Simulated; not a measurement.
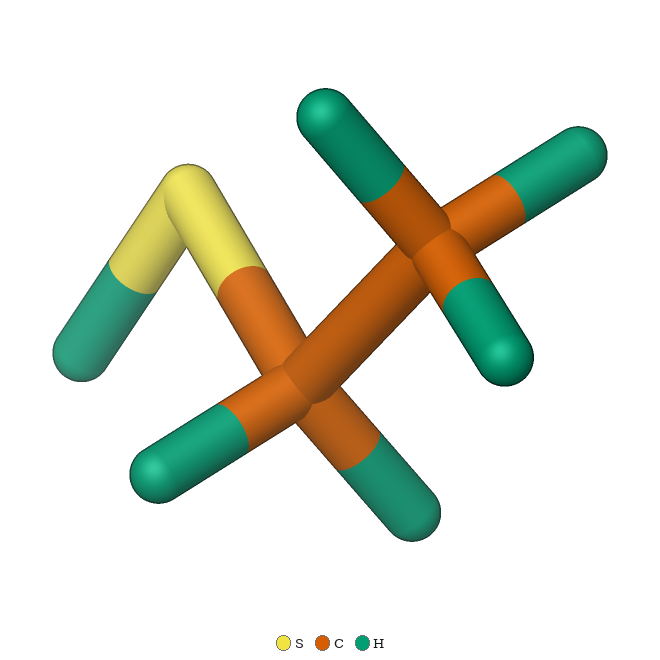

Computed geometry: PBE0-D4/def2-TZVP optimisation.

Count the atoms of each element.

C₂H₆S, 9 atoms: 2 carbon, 6 hydrogen and 1 sulfur.

How many sets of symmetry-equivalent atoms are there?

7: 1 S, 1 C, 2 H, 1 C, 1 H, 2 H, 1 H.

Give the symmetry (Schoenflies symbol).

Cs.

Count the bonded pairs by element.

5 C–H, 1 C–S, 1 C–C, 1 S–H. Sticks follow a distance rule.

The PBE0-D4/def2-TZVP run behind this (9 atoms in its input) took 23 s (wall time) on 2 threads (processor not recorded). The program was a development build.
